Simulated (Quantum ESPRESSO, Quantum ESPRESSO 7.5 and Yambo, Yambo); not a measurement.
**Quasiparticle gap of SnS2 (1T monolayer) in Yambo**

Aim: the G0W0 gap of SnS2 (1T monolayer) on PBE, step by step.

Calculated with Quantum ESPRESSO 7.5 and Yambo 5.3.0; PBE and many-body steps on it, plane waves.

### Step 1. Set-up

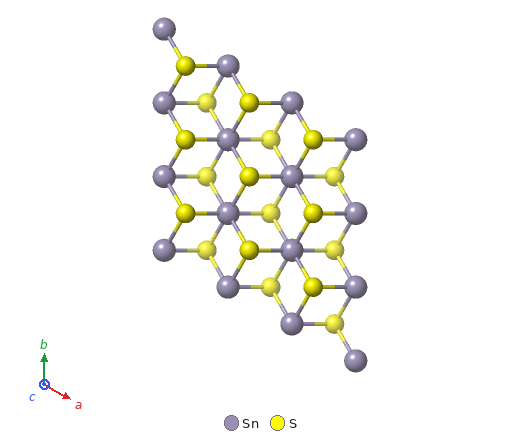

The starting structure, seen from above (tin purple, sulfur yellow). 3×3×1 cells are drawn. Some periodic images of atoms are drawn too.

The cell holds 3 atoms: 1 Sn and 2 S. Its edges and angles: a = 3.705 Å, b = 3.705 Å, c = 15.000 Å, α = 90.0°, β = 90.0°, γ = 120.0°. Vacuum lies along c.

The structure was relaxed with PBE. The runs that relaxed it are not among those shown.

### Step 2. Ground state

This step: Quantum ESPRESSO 7.5; DFT, PBE, plane waves, norm-conserving pseudopotentials.

The ground-state density comes first.

File pw.in:

```
&control
  calculation = 'scf'
  prefix = 'x'
  outdir = 'o'
  pseudo_dir = 'pseudo'
/
&system
  ibrav = 0
  nat = 3
  ntyp = 2
  ecutwfc = 64.0
  nbnd = 18
  force_symmorphic = .true.
/
&electrons
  conv_thr = 1e-10
  electron_maxstep = 80
  mixing_beta = 0.5
/
ATOMIC_SPECIES
  Sn 118.71 Sn.upf
  S 32.06 S.upf
CELL_PARAMETERS angstrom
  3.7050159767 -0.0000000002 0.0000000000
  -1.8525079882 3.2086379573 0.0000000000
  0.0000000000 0.0000000000 15.0000000000
ATOMIC_POSITIONS crystal
  Sn 0.0000000000 0.0000000000 0.5000000000
  S 0.3333333333 0.6666666667 0.5986845022
  S 0.6666666667 0.3333333333 0.4013154978
K_POINTS automatic
  9 9 1 0 0 0
```

Launch:

```console
$ OMP_NUM_THREADS=1 mpirun -n 4 pw.x -nk 4 -in pw.in > pw.out
```

Output:

```text
Program PWSCF v.7.5 starts

     This program is part of the open-source Quantum ESPRESSO suite
     for quantum simulation of materials; please cite
         "P. Giannozzi et al., J. Phys.:Condens. Matter 21 395502 (2009);
         "P. Giannozzi et al., J. Phys.:Condens. Matter 29 465901 (2017);
         "P. Giannozzi et al., J. Chem. Phys. 152 154105 (2020);
     in publications or presentations arising from this work. More details at
     Message from routine setup:
     using ibrav=0 with symmetry is DISCOURAGED, use correct ibrav instead

     G-vector sticks info

     bravais-lattice index     =            0
     lattice parameter (alat)  =       7.0015  a.u.
     unit-cell volume          =    1203.3686 (a.u.)^3
     number of atoms/cell      =            3
     number of atomic types    =            2
     number of electrons       =        26.00
     number of Kohn-Sham states=           18
     kinetic-energy cutoff     =      64.0000  Ry
     charge density cutoff     =     256.0000  Ry
     scf convergence threshold =      1.0E-10
     mixing beta               =       0.5000
     number of iterations used =            8  plain     mixing
     Exchange-correlation= PBE
                           (   1   4   3   4   0   0   0)

     celldm(1)=   7.001465  celldm(2)=   0.000000  celldm(3)=   0.000000
     celldm(4)=   0.000000  celldm(5)=   0.000000  celldm(6)=   0.000000

     crystal axes: (cart. coord. in units of alat)
               a(1) = (   1.000000  -0.000000   0.000000 )
               a(2) = (  -0.500000   0.866025   0.000000 )
               a(3) = (   0.000000   0.000000   4.048566 )

     reciprocal axes: (cart. coord. in units 2 pi/alat)
               b(1) = (  1.000000  0.577350 -0.000000 )
               b(2) = (  0.000000  1.154701 -0.000000 )
               b(3) = ( -0.000000 -0.000000  0.247001 )
     Pseudo is Norm-conserving + core correction, Zval = 14.0
     Generated using ONCVPSP code by D. R. Hamann
     Using radial grid of 1628 points,  6 beta functions with:
     Pseudo is Norm-conserving + core correction, Zval =  6.0
     Generated using ONCVPSP code by D. R. Hamann
     Using radial grid of 1146 points,  6 beta functions with:
     Sn               14.00   118.71000     Sn( 1.00)
     S                 6.00    32.06000     S ( 1.00)

     12 Sym. Ops., with inversion, found

   Cartesian axes

     site n.     atom                  positions (alat units)
         1        Sn     tau(   1) = (   0.0000000   0.0000000   2.0242828  )
         2        S      tau(   2) = (  -0.0000000   0.5773503   2.4238134  )
         3        S      tau(   3) = (   0.5000000   0.2886751   1.6247521  )

     number of k points=    12
                       cart. coord. in units 2pi/alat
        k(    1) = (   0.0000000   0.0000000   0.0000000), wk =   0.0246914
        k(    2) = (   0.0000000   0.1283001   0.0000000), wk =   0.1481481
        k(    3) = (   0.0000000   0.2566001   0.0000000), wk =   0.1481481
        k(    4) = (   0.0000000   0.3849002   0.0000000), wk =   0.1481481
        k(    5) = (   0.0000000   0.5132002   0.0000000), wk =   0.1481481
        k(    6) = (   0.1111111   0.1924501   0.0000000), wk =   0.1481481
        k(    7) = (   0.1111111   0.3207501   0.0000000), wk =   0.2962963
        k(    8) = (   0.1111111   0.4490502   0.0000000), wk =   0.2962963
        k(    9) = (   0.1111111   0.5773503   0.0000000), wk =   0.1481481
        k(   10) = (   0.2222222   0.3849002   0.0000000), wk =   0.1481481
        k(   11) = (   0.2222222   0.5132002   0.0000000), wk =   0.2962963
        k(   12) = (   0.3333333   0.5773503   0.0000000), wk =   0.0493827

     Dense  grid:    83179 G-vectors     FFT dimensions: (  36,  36, 150)

     Initial potential from superposition of free atoms

     starting charge      25.9984, renormalised to      26.0000
     Starting wfcs are   17 randomized atomic wfcs +    1 random wfcs

     per-process dynamical memory:    62.8 Mb

     Self-consistent Calculation

     iteration #  1     ecut=    64.00 Ry     beta= 0.50

     Threshold (ethr) on eigenvalues was too large:
     Diagonalizing with lowered threshold

     total energy              =    -201.80780259 Ry
     estimated scf accuracy    <       0.13602819 Ry

     iteration #  2     ecut=    64.00 Ry     beta= 0.50

     total energy              =    -201.83576925 Ry
     estimated scf accuracy    <       0.02950080 Ry

     iteration #  3     ecut=    64.00 Ry     beta= 0.50

     total energy              =    -201.84225337 Ry
     estimated scf accuracy    <       0.00320809 Ry

     iteration #  4     ecut=    64.00 Ry     beta= 0.50

     total energy              =    -201.84257917 Ry
     estimated scf accuracy    <       0.00038451 Ry

     iteration #  5     ecut=    64.00 Ry     beta= 0.50

     total energy              =    -201.84260326 Ry
     estimated scf accuracy    <       0.00002172 Ry

     iteration #  6     ecut=    64.00 Ry     beta= 0.50

     total energy              =    -201.84260998 Ry
     estimated scf accuracy    <       0.00000220 Ry

     iteration #  7     ecut=    64.00 Ry     beta= 0.50

     total energy              =    -201.84261035 Ry
     estimated scf accuracy    <       0.00000014 Ry

     iteration #  8     ecut=    64.00 Ry     beta= 0.50

     total energy              =    -201.84261040 Ry
     estimated scf accuracy    <       0.00000002 Ry

     iteration #  9     ecut=    64.00 Ry     beta= 0.50

     total energy              =    -201.84261040 Ry
     estimated scf accuracy    <          8.0E-09 Ry

     iteration # 10     ecut=    64.00 Ry     beta= 0.50

     total energy              =    -201.84261040 Ry
     estimated scf accuracy    <          4.3E-10 Ry

     iteration # 11     ecut=    64.00 Ry     beta= 0.50

     total energy              =    -201.84261040 Ry
     estimated scf accuracy    <          1.0E-10 Ry

     iteration # 12     ecut=    64.00 Ry     beta= 0.50

     End of self-consistent calculation

          k = 0.0000 0.0000 0.0000 ( 10387 PWs)   bands (ev):

   -22.5243 -22.5243 -22.4890 -22.4667 -22.4667 -14.9946 -13.3083  -6.5755
    -2.4915  -2.2234  -2.2234  -1.8697  -1.8697   0.5237   2.0343   3.6264
     3.6264   4.5820

          k = 0.0000 0.1283 0.0000 ( 10371 PWs)   bands (ev):

   -22.5301 -22.5174 -22.4844 -22.4713 -22.4667 -14.8650 -13.2176  -6.6229
    -3.1125  -2.5800  -2.4346  -2.3399  -1.7718   0.9565   2.6184   3.5027
     3.9067   4.8619

          k = 0.0000 0.2566 0.0000 ( 10381 PWs)   bands (ev):

   -22.5476 -22.5029 -22.4838 -22.4688 -22.4644 -14.4904 -12.9859  -6.9156
    -4.4016  -3.1999  -3.1456  -2.3098  -1.7969   0.9011   3.0404   4.2975
     4.4592   5.1522

          k = 0.0000 0.3849 0.0000 ( 10378 PWs)   bands (ev):

     [... further k-points ...]

     highest occupied, lowest unoccupied level (ev):    -1.7718   -0.1522

!    total energy              =    -201.84261040 Ry
     estimated scf accuracy    <          1.5E-11 Ry

     The total energy is the sum of the following terms:
     one-electron contribution =    -565.27202752 Ry
     hartree contribution      =     289.26418190 Ry
     xc contribution           =     -56.81361178 Ry
     ewald contribution        =     130.97884699 Ry

     convergence has been achieved in  12 iterations

     XML data file, charge density, pseudopotentials, collected wavefunctions

=------------------------------------------------------------------------------=
   JOB DONE.
=------------------------------------------------------------------------------=
```

Elapsed: 11 s, on 4 MPI ranks of Arm Neoverse V2, shared host; peak memory 0.44 GiB; 43 s of CPU time.

Numbers from this step:

- total energy: -2746.2086 eV
- gap: 1.620 eV
- k of the valence top: 0, 0.1111, 0
- k of the conduction bottom: 0, 0.4444, 0
- least direct gap: 1.838 eV

The gap is indirect, with the least direct gap 0.22 eV higher.

### Step 3. Bands along the symmetry lines

The cheap functional maps the bands first; the places of the edges decide which points the dearer methods must see.

File pw.in:

```
&control
  calculation = 'bands'
  prefix = 'x'
  outdir = 'o'
  pseudo_dir = 'pseudo'
/
&system
  ibrav = 0
  nat = 3
  ntyp = 2
  ecutwfc = 64.0
  nbnd = 19
  force_symmorphic = .true.
/
&electrons
  conv_thr = 1e-9
  electron_maxstep = 80
  diago_full_acc = .true.
  diago_thr_init = 5e-6
/
ATOMIC_SPECIES
  Sn 118.71 Sn.upf
  S 32.06 S.upf
CELL_PARAMETERS angstrom
  3.7050159767 -0.0000000002 0.0000000000
  -1.8525079882 3.2086379573 0.0000000000
  0.0000000000 0.0000000000 15.0000000000
ATOMIC_POSITIONS crystal
  Sn 0.0000000000 0.0000000000 0.5000000000
  S 0.3333333333 0.6666666667 0.5986845022
  S 0.6666666667 0.3333333333 0.4013154978
K_POINTS crystal
  25
  0.00000000 0.00000000 0.00000000 1
  0.06250000 0.00000000 0.00000000 1
  0.12500000 0.00000000 0.00000000 1
  0.18750000 0.00000000 0.00000000 1
  0.25000000 0.00000000 0.00000000 1
  0.31250000 0.00000000 0.00000000 1
  0.37500000 0.00000000 0.00000000 1
  0.43750000 0.00000000 0.00000000 1
  0.50000000 0.00000000 0.00000000 1
  0.47916667 0.04166667 0.00000000 1
  0.45833333 0.08333333 0.00000000 1
  0.43750000 0.12500000 0.00000000 1
  0.41666666 0.16666666 0.00000000 1
  0.39583333 0.20833333 0.00000000 1
  0.37500000 0.25000000 0.00000000 1
  0.35416666 0.29166666 0.00000000 1
  0.33333333 0.33333333 0.00000000 1
  0.29166666 0.29166666 0.00000000 1
  0.25000000 0.25000000 0.00000000 1
  0.20833333 0.20833333 0.00000000 1
  0.16666666 0.16666666 0.00000000 1
  0.12500000 0.12500000 0.00000000 1
  0.08333333 0.08333333 0.00000000 1
  0.04166667 0.04166667 0.00000000 1
  0.00000000 0.00000000 0.00000000 1
```

Output:

```text
[banner, memory and clock lines left out]
Program PWSCF v.7.5 starts

     Atomic positions and unit cell read from directory:
     o/x.save/

     Message from routine setup:
     using ibrav=0 with symmetry is DISCOURAGED, use correct ibrav instead

     G-vector sticks info

     bravais-lattice index     =            0
     lattice parameter (alat)  =       7.0015  a.u.
     unit-cell volume          =    1203.3686 (a.u.)^3
     number of atoms/cell      =            3
     number of atomic types    =            2
     number of electrons       =        26.00
     number of Kohn-Sham states=           19
     kinetic-energy cutoff     =      64.0000  Ry
     charge density cutoff     =     256.0000  Ry
     Exchange-correlation= PBE
                           (   1   4   3   4   0   0   0)

     celldm(1)=   7.001465  celldm(2)=   0.000000  celldm(3)=   0.000000
     celldm(4)=   0.000000  celldm(5)=   0.000000  celldm(6)=   0.000000

     crystal axes: (cart. coord. in units of alat)
               a(1) = (   1.000000  -0.000000   0.000000 )
               a(2) = (  -0.500000   0.866025   0.000000 )
               a(3) = (   0.000000   0.000000   4.048566 )

     reciprocal axes: (cart. coord. in units 2 pi/alat)
               b(1) = (  1.000000  0.577350 -0.000000 )
               b(2) = (  0.000000  1.154701 -0.000000 )
               b(3) = ( -0.000000 -0.000000  0.247001 )
     Pseudo is Norm-conserving + core correction, Zval = 14.0
     Generated using ONCVPSP code by D. R. Hamann
     Using radial grid of 1628 points,  6 beta functions with:
     Pseudo is Norm-conserving + core correction, Zval =  6.0
     Generated using ONCVPSP code by D. R. Hamann
     Using radial grid of 1146 points,  6 beta functions with:
     Sn               14.00   118.71000     Sn( 1.00)
     S                 6.00    32.06000     S ( 1.00)

     12 Sym. Ops., with inversion, found

   Cartesian axes

     site n.     atom                  positions (alat units)
         1        Sn     tau(   1) = (   0.0000000   0.0000000   2.0242828  )
         2        S      tau(   2) = (  -0.0000000   0.5773503   2.4238134  )
         3        S      tau(   3) = (   0.5000000   0.2886751   1.6247521  )

     number of k points=    25
                       cart. coord. in units 2pi/alat
        k(    1) = (   0.0000000   0.0000000   0.0000000), wk =   0.0800000
        k(    2) = (   0.0625000   0.0360844   0.0000000), wk =   0.0800000
        k(    3) = (   0.1250000   0.0721688   0.0000000), wk =   0.0800000
[...]
[... 13 further rows ...]
        k(   24) = (   0.0416667   0.0721688   0.0000000), wk =   0.0800000
        k(   25) = (   0.0000000   0.0000000   0.0000000), wk =   0.0800000

     Dense  grid:    83179 G-vectors     FFT dimensions: (  36,  36, 150)

     The potential is recalculated from file :
     o/x.save/charge-density

     Starting wfcs are   17 randomized atomic wfcs +    2 random wfcs

     Band Structure Calculation

     End of band structure calculation

          k = 0.0000 0.0000 0.0000 ( 10387 PWs)   bands (ev):

   -22.5243 -22.5243 -22.4891 -22.4668 -22.4668 -14.9947 -13.3083  -6.5755
    -2.4915  -2.2234  -2.2234  -1.8697  -1.8697   0.5237   2.0343   3.6264
     3.6264   4.5820   4.9078

          k = 0.0625 0.0361 0.0000 ( 10353 PWs)   bands (ev):

   -22.5261 -22.5220 -22.4876 -22.4682 -22.4667 -14.9534 -13.2789  -6.5877
[...]
3.7211   4.6865   4.9368

          k = 0.1250 0.0722 0.0000 ( 10371 PWs)   bands (ev):

[...]
3.9722   4.9139   5.0399

[...]
k = 0.0417 0.0722 0.0000 ( 10353 PWs)   bands (ev):

[...]
3.7578   4.7177   4.9465

          k = 0.0000 0.0000 0.0000 ( 10387 PWs)   bands (ev):

   -22.5243 -22.5243 -22.4891 -22.4668 -22.4668 -14.9947 -13.3083  -6.5755
    -2.4915  -2.2234  -2.2234  -1.8697  -1.8697   0.5237   2.0343   3.6264
     3.6264   4.5820   4.9078

     XML data file, pseudopotentials, collected wavefunctions
```

Run time: 7.8 s. Hardware: 4 MPI ranks; peak memory 0.33 GiB; 31 s of CPU time.

This step gave:

| Quantity | Value |
| --- | --- |
| gap | 1.556 eV |
| k of the valence top | 0.125, 0, 0 |
| k of the conduction bottom | 0.5, 0, 0 |
| least direct gap | 1.792 eV |

The gap is 1.556 eV, −0.064 eV from the run before at this level.

Electronic bands along the path, in eV, zero at the top of the highest filled band:

```tsv
point	band 10	band 11	band 12	band 13	band 14	band 15	band 16	band 17
Γ	-0.46	-0.46	-0.10	-0.10	2.29	3.80	5.39	5.39
M	-2.16	-1.90	-0.43	-0.24	1.56	4.80	6.41	6.43
K	-3.41	-2.99	-0.56	-0.56	2.63	6.18	6.18	7.44
Γ	-0.46	-0.46	-0.10	-0.10	2.29	3.80	5.39	5.39
```

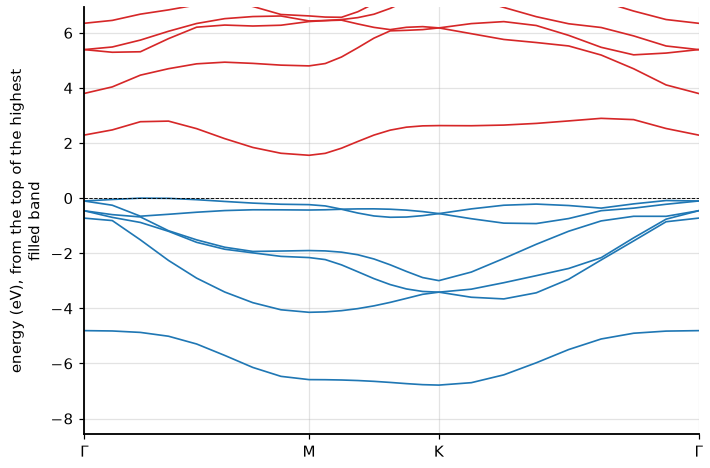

Electronic bands along the path; lines of filled and empty bands in two colours.

### Step 4. Empty states on the mesh, 6×6×1 mesh, 96 bands

The sums over transitions need many empty states on a uniform mesh; this step solves for them.

File pw.in:

```
&control
  calculation = 'nscf'
  prefix = 'x'
  outdir = 'o'
  pseudo_dir = 'pseudo'
/
&system
  ibrav = 0
  nat = 3
  ntyp = 2
  ecutwfc = 64.0
  nbnd = 96
  force_symmorphic = .true.
/
&electrons
  conv_thr = 1e-9
  electron_maxstep = 80
  diago_full_acc = .true.
  diago_thr_init = 5e-6
/
ATOMIC_SPECIES
  Sn 118.71 Sn.upf
  S 32.06 S.upf
CELL_PARAMETERS angstrom
  3.7050159767 -0.0000000002 0.0000000000
  -1.8525079882 3.2086379573 0.0000000000
  0.0000000000 0.0000000000 15.0000000000
ATOMIC_POSITIONS crystal
  Sn 0.0000000000 0.0000000000 0.5000000000
  S 0.3333333333 0.6666666667 0.5986845022
  S 0.6666666667 0.3333333333 0.4013154978
K_POINTS automatic
  6 6 1 0 0 0
```

Output:

```text
[banner, memory and clock lines left out]
Program PWSCF v.7.5 starts

     Atomic positions and unit cell read from directory:
     o/x.save/

     Message from routine setup:
     using ibrav=0 with symmetry is DISCOURAGED, use correct ibrav instead

     G-vector sticks info

     bravais-lattice index     =            0
     lattice parameter (alat)  =       7.0015  a.u.
     unit-cell volume          =    1203.3686 (a.u.)^3
     number of atoms/cell      =            3
     number of atomic types    =            2
     number of electrons       =        26.00
     number of Kohn-Sham states=           96
     kinetic-energy cutoff     =      64.0000  Ry
     charge density cutoff     =     256.0000  Ry
     Exchange-correlation= PBE
                           (   1   4   3   4   0   0   0)

     celldm(1)=   7.001465  celldm(2)=   0.000000  celldm(3)=   0.000000
     celldm(4)=   0.000000  celldm(5)=   0.000000  celldm(6)=   0.000000

     crystal axes: (cart. coord. in units of alat)
               a(1) = (   1.000000  -0.000000   0.000000 )
               a(2) = (  -0.500000   0.866025   0.000000 )
               a(3) = (   0.000000   0.000000   4.048566 )

     reciprocal axes: (cart. coord. in units 2 pi/alat)
               b(1) = (  1.000000  0.577350 -0.000000 )
               b(2) = (  0.000000  1.154701 -0.000000 )
               b(3) = ( -0.000000 -0.000000  0.247001 )
     Pseudo is Norm-conserving + core correction, Zval = 14.0
     Generated using ONCVPSP code by D. R. Hamann
     Using radial grid of 1628 points,  6 beta functions with:
     Pseudo is Norm-conserving + core correction, Zval =  6.0
     Generated using ONCVPSP code by D. R. Hamann
     Using radial grid of 1146 points,  6 beta functions with:
     Sn               14.00   118.71000     Sn( 1.00)
     S                 6.00    32.06000     S ( 1.00)

     12 Sym. Ops., with inversion, found

   Cartesian axes

     site n.     atom                  positions (alat units)
         1        Sn     tau(   1) = (   0.0000000   0.0000000   2.0242828  )
         2        S      tau(   2) = (  -0.0000000   0.5773503   2.4238134  )
         3        S      tau(   3) = (   0.5000000   0.2886751   1.6247521  )

     number of k points=     7
                       cart. coord. in units 2pi/alat
        k(    1) = (   0.0000000   0.0000000   0.0000000), wk =   0.0555556
        k(    2) = (   0.0000000   0.1924501   0.0000000), wk =   0.3333333
        k(    3) = (   0.0000000   0.3849002   0.0000000), wk =   0.3333333
        k(    4) = (  -0.0000000  -0.5773503   0.0000000), wk =   0.1666667
        k(    5) = (   0.1666667   0.2886751   0.0000000), wk =   0.3333333
        k(    6) = (   0.1666667   0.4811252   0.0000000), wk =   0.6666667
        k(    7) = (   0.3333333   0.5773503   0.0000000), wk =   0.1111111

     Dense  grid:    83179 G-vectors     FFT dimensions: (  36,  36, 150)

     The potential is recalculated from file :
     o/x.save/charge-density

     Starting wfcs are   17 randomized atomic wfcs +   79 random wfcs

     Band Structure Calculation

     End of band structure calculation

          k = 0.0000 0.0000 0.0000 ( 10387 PWs)   bands (ev):

   -22.5243 -22.5243 -22.4891 -22.4668 -22.4668 -14.9947 -13.3083  -6.5755
    -2.4915  -2.2234  -2.2234  -1.8697  -1.8697   0.5237   2.0343   3.6264
     3.6264   4.5820   4.9078   6.3607   7.6146   7.6146   7.7836   8.2246
[...]
k = 0.0000 0.1925 0.0000 ( 10387 PWs)   bands (ev):

[...]
k = 0.0000 0.3849 0.0000 ( 10378 PWs)   bands (ev):

[...]
30.0855  30.2515  30.5097  30.5652  30.9944  31.1983  31.6637  31.9605
    32.0134  32.3645  33.0092  33.3320  33.4810  33.5442  33.5729  34.0510

          k =-0.0000-0.5774 0.0000 ( 10420 PWs)   bands (ev):

     [... further k-points ...]

     highest occupied, lowest unoccupied level (ev):    -1.7653   -0.2100

     XML data file, pseudopotentials, collected wavefunctions
```

Run time: 17 s. Hardware: 4 MPI ranks; peak memory 0.62 GiB.

This step gave:

```yaml
gap: 1.555 eV
k_of_the_valence_top: 0, 0.1667, 0
k_of_the_conduction_bottom: 0, -0.5, 0
least_direct_gap: 1.792 eV
k_points_computed: 7
lowest_point_of_the_top_converged_band_above_the_valence_top: 34.86 eV
```

On this mesh the gap is 1.555 eV.

(Continued in part 2 of 2.)

[Paths, hosts, dates, memory and timing lines, banners, echoed tables and standing remarks are left out of the program output.]

[Logs are printed without paths, hosts, clocks, repeated set-up lines and the standing remarks that a program may print on its own settings, such as how far it seeks lower states.]

[Runs of the session that timed out or met a known fault of the program may be left out.]

[Hosts, paths, dates, database ids (printed as entryN), source tags and the programs' standing remarks are cut or masked in the printed files.]
